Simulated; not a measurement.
```xyz
3
charge 0, multiplicity 1
C    -0.0577    0.1459   -2.6778
N    -0.0103   -0.0163   -3.8108
H    -0.1020    0.2972   -1.6208
```

Work out the structure from the coordinates.

It has 3 atoms: 1 carbon, 1 hydrogen and 1 nitrogen (CHN). The point group is C∞v. All atoms lie on one line. Coordination: 1 C linear.

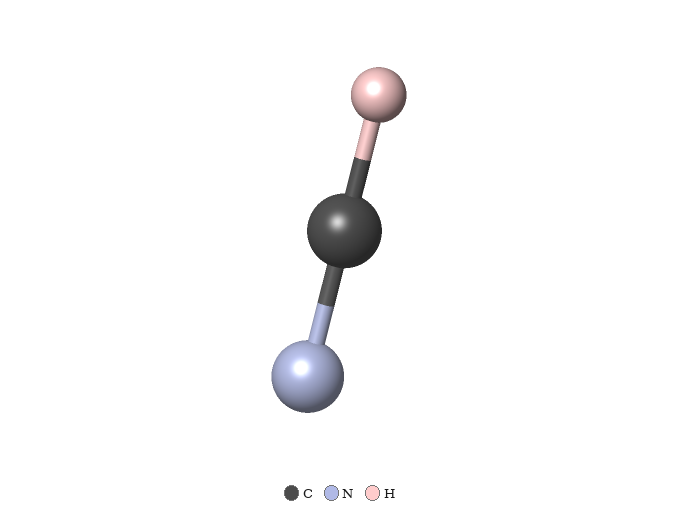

Figure made from data computed with an electronic-structure code.

The B97M-V/def2-TZVPPD run behind this (3 atoms in its input) took 0.3 s of wall time on 4 threads of AMD EPYC 9R45. The host was shared, and the program was a development build.
